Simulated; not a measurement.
# Dielectric response of NaH (110) films, part 2 of 5

Wanted: ε of rocksalt NaH (110) by finite fields on slabs, and the band edges against the vacuum where run.

Plane-wave DFT, PBEsol, built-in PAW (the session's first sound run).

So far, gap on the k-mesh (eV): step 2 (relaxation, 10 atoms, units 5) 2.56.

### Step 3. The relaxed film, single point, 10 atoms, units 5

The film was relaxed beforehand; a single point on the relaxed positions gives its levels and potential.

input.yaml reads:

```yaml
crystal:
  lattice:
    - [3.45068109, 0.0, 0.0]
    - [0.0, 4.88, 0.0]
    - [0.0, 0.0, 24.9013621844]
  atoms:
    - { symbol: Na, position: [0.5, 0.5, 0.3705054811] }
    - { symbol: H, position: [0.5, 0.0, 0.3683880222] }
    - { symbol: Na, position: [0.0, 0.0, 0.4298784698] }
    - { symbol: H, position: [0.0, 0.5, 0.4311712637] }
    - { symbol: Na, position: [0.5, 0.5, 0.5000000001] }
    - { symbol: H, position: [0.5, 0.0, 0.5000000006] }
    - { symbol: Na, position: [0.0, 0.0, 0.5701215301] }
    - { symbol: H, position: [0.0, 0.5, 0.5688287361] }
    - { symbol: Na, position: [0.5, 0.5, 0.6294945188] }
    - { symbol: H, position: [0.5, 0.0, 0.6316119774] }
kpoints:
  mp_grid: { grid: [8, 6, 1] }
hamiltonian:
  xc: pbesol
scf:
  occupations: { method: fixed }
  convergence: { dr2_threshold: 1.0e-09 }
efield:
  axis: 3
  dipole_correction: true
  ramp_position: 0.97
  ramp_width: 0.06
output:
  eigenvalues: true
  write_potential: true
  write_density: true
  volumetric_format: npy
```

Command:

```bash
$ dft run input.yaml --threads 4 --pin off --max-ram 6144MiB --backend cpu --events-out ev --progress --plain --runs-dir out
```

Numbers of over 12 decimals in the logs are rounded to 6 here.

Output:

```text
[...]
Crystal: 10 atoms, lattice volume = 419.322 Å³
Basis set: ecut = 420 eV, 8169 PW (Γ)
Bands: 35, of which v1, the nominal top of the filled ones, is band 25 counted from 1 (24 counted from 0)
Symmetry: 4 space group operations
k-points: 20 of 48
[...]
SCF iter   1: F=—  HF=-7458.530855 eV  |F-HF|=—  |Δ(HF+E_count)|=         —  Δρ=3.59e-3  dr2=6.73e-2  ethr=1.77e-3  p=0.000 e·Å  D=6.57e-10 V/Å  ΔV_dip=-0.00 eV  dr2_dipole=1.99e-10  V_vac-E_F(+/−)=3.69/3.69 eV  ⟨swp⟩=4.9  Hψ=2725  notcnv=0  defer=139
[...]
SCF iter   8: F=-7458.510236 eV  HF=-7458.510236 eV  |F-HF|=5.46e-11  |Δ(HF+E_count)|=   2.00e-9  Δρ=1.23e-7  dr2=6.99e-11  ethr=2.00e-12  p=-0.000 e·Å  D=-9.00e-8 V/Å  ΔV_dip=0.00 eV  dr2_dipole=8.74e-14  V_vac-E_F(+/−)=3.99/3.99 eV  ⟨swp⟩=13.7  Hψ=3311  notcnv=0
SCF 1 converged in 8 iterations: F = -7458.510236 eV  dr2 = 6.99e-11
[...]
WARN: The output density's exchange-correlation potential varies sharply where the density is thin. Do not read a vacuum level from v_tot or v_xc, or from such a field of the output density. On a cell that repeats whose density bears no net charge and no dipole along the vacuum's axis use v_es (v_loc + v_h of the components); under efield.dipole_correction with no amplitude use v_es + v_field, which holds any externa [...]
SCF converged after 8 iterations
Free energy (F): -7458.510236 eV
[...]
Internal energy: -7458.510236 eV  (E = F + TS)
E sigma→0 (E₀):  -7458.510236 eV
Fermi energy:    -2.200947 eV
Dipole field:    D = 0.000000 V/Å  (p = 0.000000 e·Å, saw-weighted, corrected)
Work function:   Φ+ = 3.9853 eV   Φ− = 3.9853 eV
[...]
--- Band table (eV; the first three rows and the last of 20) ---
  k-point 0: bands = [... 21 lower, -5.1094, -3.5779, -2.7482, -2.7434, 0.8678, 0.9796, 1.9398, 1.9897, ... 6 higher]
  k-point 1: bands = [... 21 lower, -4.9729, -3.4982, -3.0733, -2.8714, 0.7397, 0.9355, 1.9950, 2.2200, ... 6 higher]
  k-point 2: bands = [... 21 lower, -4.5957, -3.8744, -3.2639, -3.2528, 0.6339, 0.6898, 2.0102, 2.4709, ... 6 higher]
  k-point 19: bands = [... 21 lower, -3.1948, -3.1675, -2.4847, -2.2009, 1.0837, 1.3668, 1.9922, 2.5137, ... 6 higher]
```

It took 4.9 s on 4 threads of Intel Xeon Platinum 8488C (Sapphire Rapids), shared host; peak memory 0.88 GiB; 18 s of CPU time.

In the SCF lines HF is the Harris–Foulkes energy and dr2 the Hartree energy of the density residual, in eV; the loop may stop once dr2 is under the threshold and the program's other checks hold. Hψ counts applications of the Hamiltonian.

This step gave:

```
gap on the k-mesh       : 2.560 eV
dipole along the normal : 4.28e-7 e·Å
```

Running mean over 1.725 Å of the planar mean; the ramp of the sawtooth is left out. Table of electron's electrostatic potential energy less the highest filled level by z:

```tsv
z (Å)	electron's electrostatic potential energy less the highest filled level (eV)
4	3.99
6	3.98
8	3.05
10	-1.03
12	-0.105
14	-0.220
16	0.175
18	3.92
20	3.98
```

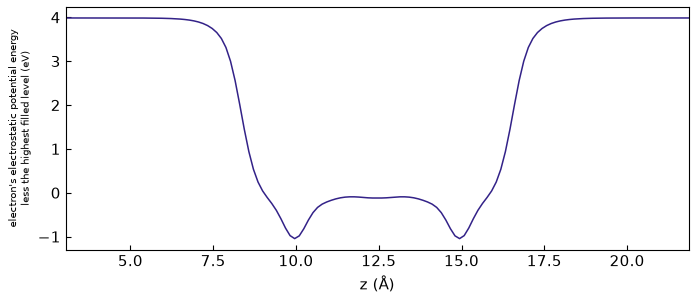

Electron's electrostatic potential energy less the highest filled level, plotted against z.

The gap is 2.56 eV, with the valence edge 3.99 eV and the conduction edge 1.43 eV under the upper vacuum level.

### Step 4. Single point, 10 atoms, units 5, field 0.05 V/Å

A sawtooth potential applies the field, turning back in the middle of the vacuum. With the dipole correction the typed value is the field outside the slab. The induced dipole is small, so the SCF threshold is tight.

Changes to input.yaml since step 3:

```diff
@@ -22,3 +22,3 @@
   occupations: { method: fixed }
-  convergence: { dr2_threshold: 1.0e-09 }
+  convergence: { dr2_threshold: 1.0e-10 }
 efield:
@@ -28,4 +28,4 @@
   ramp_width: 0.06
+  amplitude: 0.05
 output:
-  eigenvalues: true
   write_potential: true
```

Output:

```text
[...]
Crystal: 10 atoms, lattice volume = 419.322 Å³
Basis set: ecut = 420 eV, 8169 PW (Γ)
Bands: 35, of which v1, the nominal top of the filled ones, is band 25 counted from 1 (24 counted from 0)
Symmetry: 4 space group operations
k-points: 20 of 48
[...]
SCF iter   1: F=—  HF=-7461.381002 eV  |F-HF|=—  |Δ(HF+E_count)|=         —  Δρ=3.36e-2  dr2=7.46e0  ethr=3.10e-3  p=0.042 e·Å  D=1.83e-2 V/Å  ΔV_dip=-0.46 eV  dr2_dipole=3.07e-4  V_vac-E_F(+/−)=9.08/8.40 eV  ⟨swp⟩=5.2  Hψ=2743  notcnv=0  defer=142
[...]
SCF iter  11: F=-7458.511009 eV  HF=-7458.511009 eV  |F-HF|=6.64e-11  |Δ(HF+E_count)|=  4.22e-10  Δρ=1.02e-7  dr2=2.24e-11  ethr=1.00e-12  p=0.031 e·Å  D=1.33e-2 V/Å  ΔV_dip=-0.33 eV  dr2_dipole=8.61e-14  V_vac-E_F(+/−)=4.36/3.56 eV  ⟨swp⟩=13.7  Hψ=3583  notcnv=0
SCF 1 converged in 11 iterations: F = -7458.511009 eV  dr2 = 2.24e-11
[...]
SCF converged after 11 iterations
[...]
Free energy (F): -7458.511009 eV
[...]
Internal energy: -7458.511009 eV  (E = F + TS)
E sigma→0 (E₀):  -7458.511009 eV
Fermi energy:    -2.194750 eV
Dipole field:    D = 0.013348 V/Å  (p = 0.030932 e·Å, saw-weighted, corrected)
Work function:   not extracted (applied field tilts the vacuum); planar V_es + V_field profile in the machine report
[...]
--- Band table (eV; the first three rows and the last of 20) ---
  k-point 0: bands = [... 21 lower, -5.1094, -3.5789, -2.7773, -2.7139, 0.7863, 1.0536, 1.8339, 1.9886, ... 6 higher]
  k-point 1: bands = [... 21 lower, -4.9728, -3.4992, -3.0793, -2.8650, 0.6954, 0.9737, 1.8752, 2.2695, ... 6 higher]
  k-point 2: bands = [... 21 lower, -4.5956, -3.8755, -3.2960, -3.2201, 0.5842, 0.7362, 1.9760, 2.4558, ... 6 higher]
  k-point 19: bands = [... 21 lower, -3.1959, -3.1663, -2.4907, -2.1947, 1.0825, 1.3658, 1.9924, 2.5117, ... 6 higher]
```

Run time: 5.7 s. Hardware: 4 threads; peak memory 0.85 GiB.

This step gave:

```
gap on the k-mesh       : 2.544 eV
dipole along the normal : 0.03093 e·Å
```

The dipole is 0.0309 e·Å, and the gap on the mesh 2.544 eV.

### Step 5. Atoms held, 10 atoms, units 5, field -0.05 V/Å

Changes to input.yaml since step 4:

```diff
@@ -28,3 +28,3 @@
   ramp_width: 0.06
-  amplitude: 0.05
+  amplitude: -0.05
 output:
```

Output:

```text
[...]
Crystal: 10 atoms, lattice volume = 419.322 Å³
Basis set: ecut = 420 eV, 8169 PW (Γ)
Bands: 35, of which v1, the nominal top of the filled ones, is band 25 counted from 1 (24 counted from 0)
Symmetry: 4 space group operations
k-points: 20 of 48
[...]
k-point 0: bands = [... 21 lower, -5.1094, -3.5789, -2.7773, -2.7139, 0.7863, 1.0536, 1.8339, 1.9886, ... 6 higher]
  k-point 1: bands = [... 21 lower, -4.9728, -3.4992, -3.0793, -2.8650, 0.6954, 0.9737, 1.8752, 2.2695, ... 6 higher]
  k-point 2: bands = [... 21 lower, -4.5956, -3.8755, -3.2960, -3.2201, 0.5842, 0.7362, 1.9760, 2.4558, ... 6 higher]
  k-point 19: bands = [... 21 lower, -3.1959, -3.1663, -2.4907, -2.1947, 1.0825, 1.3658, 1.9924, 2.5117, ... 6 higher]
[key lines of the parts left out:]
SCF converged after 11 iterations
Free energy (F): -7458.511009 eV
Fermi energy:    -2.194750 eV
Dipole field:    D = -0.013348 V/Å  (p = -0.030933 e·Å, saw-weighted, corrected)
```

The job ended after 5.7 s (4 threads; peak memory 0.86 GiB).

The dipole is -0.0309 e·Å, and the gap on the mesh 2.544 eV.

### Step 6. Response with the atoms held, 10 atoms, units 5

This step: plane-wave DFT, PBEsol, built-in PAW; response to a field along the normal, atoms held.

The two fields give this film's response with the atoms held: the electronic part.

This step gave:

```yaml
equivalent_conductor_thickness_p_eps_0ae: 6.648 Å
distance_between_the_outer_atoms: 6.555 Å
thickness: 8.627 Å
```

Local field over the applied field, running mean. From the potentials at -0.05 and 0.05 V/Å; running mean over 1.725 Å, taken twice. Local field over applied field against z:

```tsv
z (Å)	local field over applied field
6	0.972
8	0.613
10	0.256
12	0.307
14	0.295
16	0.353
18	0.887
20	0.996
```

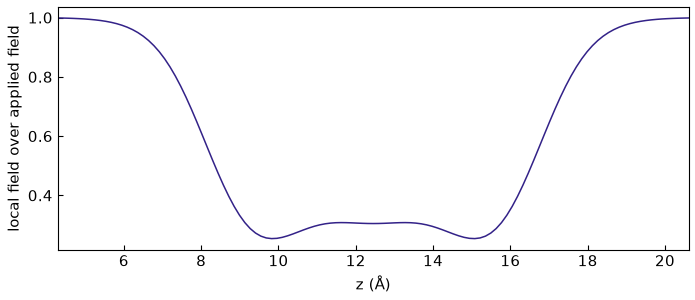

Local field over applied field against z.

The induced electron density oscillates, so the rows of the table below give means over windows of 1 Å about each position, cut where the curve ends. Its maxima inside the range that stand out by 2 % of the span (Å: e/Å³ per V/Å): 8.4: 0.00279, 10.4: 6.8e-5, 12.0: 0.00108, 13.8: 8.5e-4, 15.2: 9.6e-4. Its minima: 9.7: -9.6e-4, 11.1: -8.5e-4, 12.9: -0.00108, 14.5: -6.8e-5, 16.5: -0.00279.

Electrons, planar mean, per unit field. Table of induced electron density by z; means over each step:

```tsv
z (Å)	induced electron density (e/Å³ per V/Å)
5	2.7e-5
6	1.6e-4
7	7.8e-4
8	0.00226
9	0.00125
10	-4.4e-4
11	-5.0e-4
12	6.2e-4
13	-6.0e-4
14	4.8e-4
15	5.1e-4
16	-0.00159
17	-0.00212
18	-6.8e-4
19	-1.4e-4
20	-2.2e-5
```

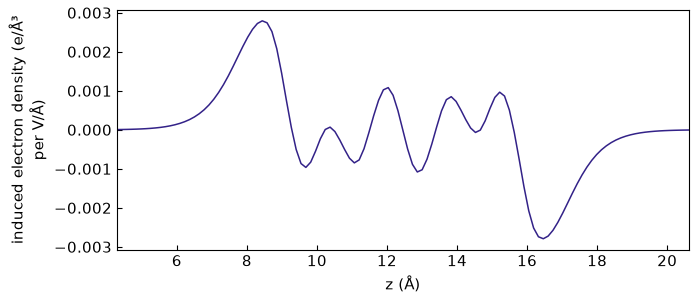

Induced electron density, plotted against z.

By hand: between -0.05 and 0.05 V/Å the dipole changes by 0.06187 e·Å, a slope of 0.6187 e·Å²/V. A perfect conductor of thickness t has p = ε₀AEt, so t = 180.95 × 0.6187 / 16.839 = 6.65 Å (e/ε₀ = 180.95 V·Å, A in Å²).

The induced dipole is that of a conductor 6.65 Å thick.

### Step 7. Field on, atoms free, 10 atoms, field 0.05 V/Å

This step: plane-wave DFT, PBEsol, built-in PAW.

Now the atoms may follow the field. A weak field makes forces of meV/Å to tens of meV/Å, so the force tolerance is set well below the usual one.

Changes to input.yaml since step 5:

```diff
@@ -28,3 +28,6 @@
   ramp_width: 0.06
-  amplitude: -0.05
+  amplitude: 0.05
+relax:
+  f_tol: 0.0006
+  max_steps: 70
 output:
```

Output:

```text
[...]
Crystal: 10 atoms, lattice volume = 419.322 Å³
Basis set: ecut = 420 eV, 8169 PW (Γ), exchange–correlation on 48×72×360 points (8 copies of the dense FFT grid, shifted against one another)
Bands: 35, of which v1, the nominal top of the filled ones, is band 25 counted from 1 (24 counted from 0)
Symmetry: 4 space group operations
k-points: 20 of 48
[...]
SCF iter   1: F=—  HF=-7461.381071 eV  |F-HF|=—  |Δ(HF+E_count)|=         —  Δρ=3.36e-2  dr2=7.46e0  ethr=3.10e-3  p=0.042 e·Å  D=1.83e-2 V/Å  ΔV_dip=-0.46 eV  dr2_dipole=3.07e-4  V_vac-E_F(+/−)=9.08/8.40 eV  ⟨swp⟩=5.2  Hψ=2743  notcnv=0  defer=142
[...]
SCF iter  11: F=-7458.511047 eV  HF=-7458.511047 eV  |F-HF|=4.91e-11  |Δ(HF+E_count)|=  5.82e-10  Δρ=1.04e-7  dr2=2.32e-11  ethr=1.00e-12  p=0.031 e·Å  D=1.33e-2 V/Å  ΔV_dip=-0.33 eV  dr2_dipole=9.95e-14  V_vac-E_F(+/−)=4.36/3.56 eV  ⟨swp⟩=5.0  Hψ=3336  notcnv=0
SCF 1 converged in 11 iterations: F = -7458.511047 eV  dr2 = 2.32e-11
[...]
relax step   1: F+E_penalty+E_count = -7458.51104715 eV  Δ(F+E_penalty+E_count) = +0.000e0 eV  max|allowed force component| = 1.667e-2 eV/Å  Δτ_max = 0.0000 Å  (11 SCF iters, accepted)
[...]
SCF iter   8: F=-7458.510038 eV  HF=-7458.510038 eV  |F-HF|=1.01e-10  |Δ(HF+E_count)|=   4.11e-9  Δρ=7.21e-8  dr2=2.06e-11  ethr=1.00e-12  p=0.062 e·Å  D=2.67e-2 V/Å  ΔV_dip=-0.66 eV  dr2_dipole=1.12e-13  V_vac-E_F(+/−)=4.20/3.73 eV  ⟨swp⟩=6.8  Hψ=2911  notcnv=0
SCF 2 converged in 8 iterations: F = -7458.510038 eV  dr2 = 2.06e-11
relax step   2: F+E_penalty+E_count = -7458.51003807 eV  Δ(F+E_penalty+E_count) = +1.009e-3 eV  max|allowed force component| = 3.623e-2 eV/Å  Δτ_max = 0.0207 Å  (8 SCF iters, rejected (line search))
SCF iter   1: F=—  HF=-7458.511883 eV  |F-HF|=—  |Δ(HF+E_count)|=         —  Δρ=4.05e-4  dr2=1.53e-3  ethr=3.69e-5  p=0.062 e·Å  D=2.67e-2 V/Å  ΔV_dip=-0.66 eV  dr2_dipole=5.51e-4  V_vac-E_F(+/−)=4.20/3.73 eV  ⟨swp⟩=3.5  Hψ=1257  notcnv=0  defer=160
[...]
SCF iter   8: F=-7458.511310 eV  HF=-7458.511310 eV  |F-HF|=5.00e-11  |Δ(HF+E_count)|=   3.70e-9  Δρ=4.97e-8  dr2=1.11e-11  ethr=1.00e-12  p=0.041 e·Å  D=1.79e-2 V/Å  ΔV_dip=-0.44 eV  dr2_dipole=9.48e-13  V_vac-E_F(+/−)=4.31/3.62 eV  ⟨swp⟩=6.5  Hψ=2827  notcnv=0
SCF 3 converged in 8 iterations: F = -7458.511310 eV  dr2 = 1.11e-11
relax step   3: F+E_penalty+E_count = -7458.51130972 eV  Δ(F+E_penalty+E_count) = -2.626e-4 eV  max|allowed force component| = 6.980e-4 eV/Å  Δτ_max = 0.0056 Å  (8 SCF iters, accepted)
SCF iter   1: F=—  HF=-7458.511310 eV  |F-HF|=—  |Δ(HF+E_count)|=         —  Δρ=4.05e-6  dr2=1.18e-7  ethr=5.49e-9  p=0.041 e·Å  D=1.79e-2 V/Å  ΔV_dip=-0.44 eV  dr2_dipole=1.07e-8  V_vac-E_F(+/−)=4.31/3.62 eV  ⟨swp⟩=2.1  Hψ=1134  notcnv=0  defer=141
[...]
SCF iter   5: F=-7458.511310 eV  HF=-7458.511310 eV  |F-HF|=1.73e-10  |Δ(HF+E_count)|=   2.27e-9  Δρ=3.36e-8  dr2=5.76e-12  ethr=1.00e-12  p=0.041 e·Å  D=1.79e-2 V/Å  ΔV_dip=-0.45 eV  dr2_dipole=2.42e-14  V_vac-E_F(+/−)=4.31/3.62 eV  ⟨swp⟩=6.0  Hψ=2729  notcnv=0
SCF 4 converged in 5 iterations: F = -7458.511310 eV  dr2 = 5.76e-12
relax step   4: F+E_penalty+E_count = -7458.51131003 eV  Δ(F+E_penalty+E_count) = -3.112e-7 eV  max|allowed force component| = 1.659e-4 eV/Å  Δτ_max = 0.0003 Å  (5 SCF iters, accepted)
NSCF: frozen V_eff on 20 k-points
[...]
SCF converged after 5 iterations
[...]
Free energy (F): -7458.511310 eV
[...]
Internal energy: -7458.511310 eV  (E = F + TS)
E sigma→0 (E₀):  -7458.511310 eV
Fermi energy:    -2.200565 eV
Dipole field:    D = 0.017885 V/Å  (p = 0.041446 e·Å, saw-weighted, corrected)
Work function:   not extracted (applied field tilts the vacuum); planar V_es + V_field profile in the machine report
[...]
--- Forces (eV/Å), atoms counted from 1 ---
  atom   1  Na     0.00000000    -0.00000000    -0.00012031
  atom   2  H      0.00000000    -0.00000000    -0.00010509
  atom   3  Na    -0.00000000     0.00000000     0.00015610
  atom   4  H     -0.00000000    -0.00000000     0.00011799
  atom   5  Na    -0.00000000     0.00000000     0.00002649
  atom   6  H      0.00000000    -0.00000000    -0.00009997
  atom   7  Na    -0.00000000    -0.00000000     0.00015112
  atom   8  H     -0.00000000     0.00000000     0.00007634
  atom   9  Na     0.00000000     0.00000000    -0.00016574
  atom  10  H      0.00000000     0.00000000    -0.00003537
  max |Σ_I F_I| component: 1.57e-6 eV/Å
--- Band table (eV; the first three rows and the last of 20) ---
  k-point 0: bands = [... 21 lower, -5.1094, -3.5782, -2.7575, -2.7341, 0.8342, 1.0065, 1.8753, 1.9898, ... 6 higher]
  k-point 1: bands = [... 21 lower, -4.9728, -3.4984, -3.0740, -2.8706, 0.7266, 0.9439, 1.9179, 2.2638, ... 6 higher]
  k-point 2: bands = [... 21 lower, -4.5957, -3.8745, -3.2719, -3.2449, 0.6209, 0.7013, 1.9917, 2.4631, ... 6 higher]
  k-point 19: bands = [... 21 lower, -3.1949, -3.1673, -2.4851, -2.2006, 1.0836, 1.3667, 1.9921, 2.5134, ... 6 higher]
--- Relaxed structure (4 steps of the walk, 3 accepted, 0 SCFs on fresh bases) ---
  F+E_penalty+E_count = -7458.51131003 eV   max|allowed force component| = 1.659e-4 eV/Å
  atoms:
    - { symbol: Na, position: [0.5, 0.500000, 0.370711] }
    - { symbol: H, position: [0.5, 0, 0.368160] }
    - { symbol: Na, position: [0, 0, 0.429902] }
    - { symbol: H, position: [0, 0.500000, 0.431160] }
    - { symbol: Na, position: [0.5, 0.500000, 0.500187] }
    - { symbol: H, position: [0.5, 0, 0.499810] }
    - { symbol: Na, position: [0, 0, 0.570148] }
    - { symbol: H, position: [0, 0.500000, 0.568824] }
    - { symbol: Na, position: [0.5, 0.500000, 0.629708] }
    - { symbol: H, position: [0.5, 0, 0.631388] }
```

The job ended after 13 s (4 threads; peak memory 0.83 GiB; 49 s of CPU time).

Relaxation path:

```tsv
step	energy less that of the first step (eV)	largest force component (eV/Å)
1	0.0000	0.0167
2	0.0010	0.0362
3	-0.0003	0.0007
4	-0.0003	0.0002
```

Relaxation step 2 was tried and not accepted.

Forces are held to the 4 operations that the run works with; a distortion that breaks them can't arise in this run.

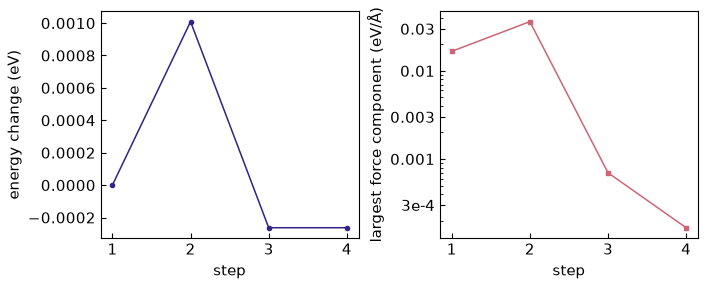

Energy and largest force along the relaxation.

Final coordinates:

```cif
data_structure
_symmetry_space_group_name_H-M 'P 1'
_symmetry_Int_Tables_number 1
_cell_length_a 3.4507
_cell_length_b 4.8800
_cell_length_c 24.9014
_cell_angle_alpha 90.000
_cell_angle_beta 90.000
_cell_angle_gamma 90.000
_cell_volume 419.32
loop_
_atom_site_label
_atom_site_type_symbol
_atom_site_fract_x
_atom_site_fract_y
_atom_site_fract_z
_atom_site_occupancy
Na1 Na 0.50000 0.50000 0.37071 1
H2 H 0.50000 0.00000 0.36816 1
Na3 Na 0.00000 0.00000 0.42990 1
H4 H 0.00000 0.50000 0.43116 1
Na5 Na 0.50000 0.50000 0.50019 1
H6 H 0.50000 0.00000 0.49981 1
Na7 Na 0.00000 0.00000 0.57015 1
H8 H 0.00000 0.50000 0.56882 1
Na9 Na 0.50000 0.50000 0.62971 1
H10 H 0.50000 0.00000 0.63139 1
```

This step gave:

| Property | Result |
| --- | --- |
| gap on the k-mesh | 2.557 eV |
| dipole along the normal | 0.04145 e·Å |

The relaxation took 4 steps and lowered the energy by 2.6e-4 eV; the largest force on the free atoms ends at 1.7e-4 eV/Å.

The dipole is 0.0414 e·Å, and the gap on the mesh 2.557 eV.

### Step 8. Field on, atoms free, 10 atoms, field -0.05 V/Å

The opposite sign, again from the field-free geometry; the difference of the two cancels what relaxes without a field.

Changes to input.yaml since step 7:

```diff
@@ -28,3 +28,3 @@
   ramp_width: 0.06
-  amplitude: 0.05
+  amplitude: -0.05
 relax:
```

Output:

```text
[...]
Crystal: 10 atoms, lattice volume = 419.322 Å³
Basis set: ecut = 420 eV, 8169 PW (Γ), exchange–correlation on 48×72×360 points (8 copies of the dense FFT grid, shifted against one another)
Bands: 35, of which v1, the nominal top of the filled ones, is band 25 counted from 1 (24 counted from 0)
Symmetry: 4 space group operations
k-points: 20 of 48
[...]
- { symbol: H, position: [0.5, 0, 0.368612] }
    - { symbol: Na, position: [0, 0, 0.429852] }
    - { symbol: H, position: [0, 0.500000, 0.431176] }
    - { symbol: Na, position: [0.5, 0.500000, 0.499813] }
    - { symbol: H, position: [0.5, 0, 0.500190] }
    - { symbol: Na, position: [0, 0, 0.570098] }
    - { symbol: H, position: [0, 0.500000, 0.568840] }
    - { symbol: Na, position: [0.5, 0.500000, 0.629289] }
    - { symbol: H, position: [0.5, 0, 0.631840] }
[key lines of the parts left out:]
SCF converged after 5 iterations
Free energy (F): -7458.511310 eV
Fermi energy:    -2.200565 eV
Dipole field:    D = -0.017885 V/Å  (p = -0.041446 e·Å, saw-weighted, corrected)
```

Wall time 13 s (4 threads); peak memory 0.83 GiB.

The steps of the relaxation:

```tsv
step	energy less that of the first step (eV)	largest force component (eV/Å)
1	0.0000	0.0167
2	0.0010	0.0362
3	-0.0003	0.0007
4	-0.0003	0.0002
```

Relaxation step 2 was tried and not accepted.

Forces are held to the 4 operations that the run works with; a distortion that breaks them can't arise in this run.

The relaxation took 4 steps and lowered the energy by 2.6e-4 eV; the largest force on the free atoms ends at 1.7e-4 eV/Å.

The dipole is -0.0414 e·Å, and the gap on the mesh 2.557 eV.

(Continued in part 3 of 5.)

[Logs are printed without paths, hosts, clocks, repeated set-up lines and the standing remarks that a program may print on its own settings, such as how far it seeks lower states.]

[Hosts, paths, dates, database ids (printed as entryN), source tags and the programs' standing remarks are cut or masked in the printed files.]

[Maps of the electrostatic potential energy from the program leave out the sawtooth potential of an applied field or a dipole correction, so their vacuum need not be flat; planar profiles and work functions include it.]
